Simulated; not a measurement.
## Electronic structure of CH₃Cl₃Si···HCl in real space

```xyz
10

Si    0.0328    0.6879   -0.8353
Cl   -2.1095   -1.4549    1.9925
Cl    1.0015    1.5159   -2.4226
Cl   -1.0691    2.1295    0.0839
Cl   -1.2745   -0.7127   -1.5796
H    -2.1490   -1.3015    0.7175
C     1.2130   -0.0982    0.3334
H     0.6675   -0.5391    1.1705
H     1.7799   -0.8793   -0.1768
H     1.9076    0.6523    0.7165
```

The product side of a reaction path; geometry: PBE0-D4/def2-TZVP.

Theory: RKS PBE0-D4/def2-TZVPP.

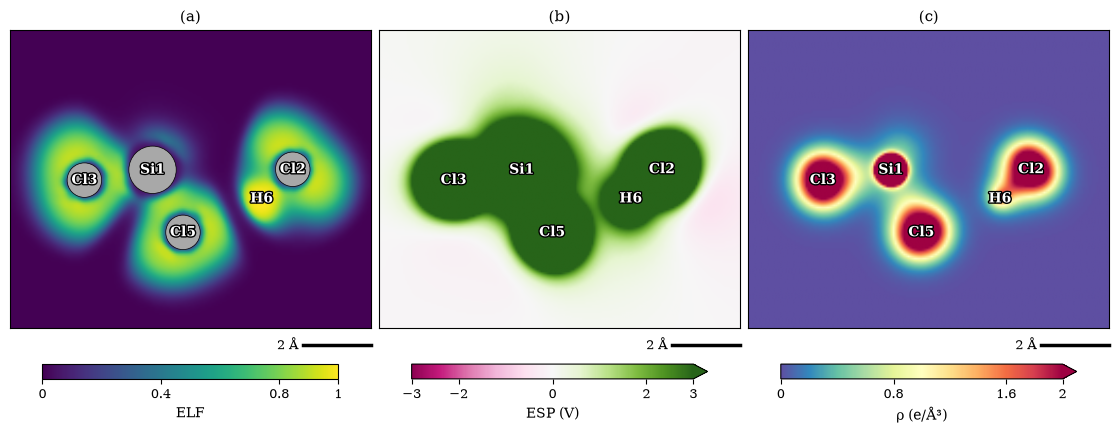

Figure 1. (a) ELF; (b) electrostatic potential; (c) total electron density on the plane of atoms Cl3, Si1 and Cl5. Grey discs cover the atomic cores in the ELF map.

> Describe what can be read from this map.

- The plane passes through Si, Cl and H nuclei.
- Cl5···H6 (2.53 Å): the density falls to about 0.09 e/Å³ on the way; the ELF dips to about 0.05 between them.
- Si–Cl (2.04 Å): ρ is about 0.95 e/Å³ halfway; the ELF peaks at about 0.85 between the atoms; a polar covalent bond.
- Cl–H (1.28 Å): the density is about 2 e/Å³ at the midpoint; the ELF climbs to about 1 towards the hydrogen, as it does in any bond to H.
- The ELF also peaks beside Cl5, Cl3 and Cl2, away from the bonds: lone-pair regions.
- Outside the dense part of the complex the potential is most negative (−0.5 V) near Cl2.

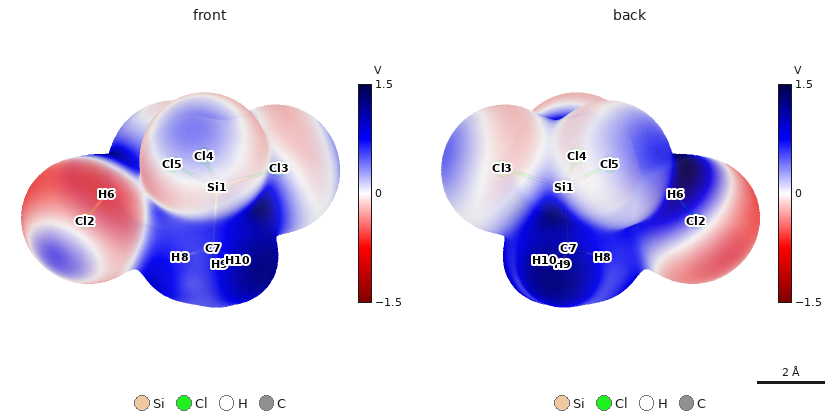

Figure 2. The molecular electrostatic potential painted on the density surface at 0.002 e/bohr³, seen from the front and from behind; red is negative and blue positive.

> Which sites attract a positive test charge, and which a negative one?

A positive charge is drawn to the negative regions and a negative charge to the positive ones. The most negative region (about −0.5 V) lies over Cl2, the most positive (about +1.4 V) over Si1 and H6. Cl2 shows a σ-hole: about +0.5 V at the tip opposite its bond, against about −0.3 V on its flanks. Cl3 shows a σ-hole: about +0.4 V at the tip opposite its bond, against about −0.1 V on its flanks. Cl4 shows a σ-hole: about +0.4 V at the tip opposite its bond, against about −0.1 V on its flanks. Cl5 shows a σ-hole: about +0.6 V at the tip opposite its bond, against about +0.2 V on its flanks.

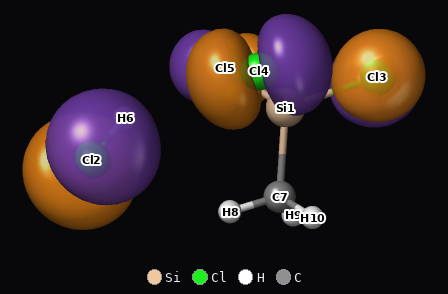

Figure 3. The HOMO at ±0.08 Å⁻³ᐟ² (orange and purple are the two phases), seen across its widest extent.

> Where does this orbital lie, and at what energy?

It lies mainly on Cl2 (about 50 %), Cl4 (about 25 %) and Cl3 (about 15 %); largely a combination of lone pairs on Cl2, Cl4 and Cl3. Its energy is −9.32 eV.

Time and hardware: the PBE0-D4/def2-TZVPP run behind this (10 atoms in its input) needed 9.6 s of wall time on 8 threads of AMD EPYC. Launch command: `dft run in.yaml --threads 8 --pin off --events-out ev --progress --plain --max-ram 19148MiB`. The host was shared with other jobs. The program was a development build.
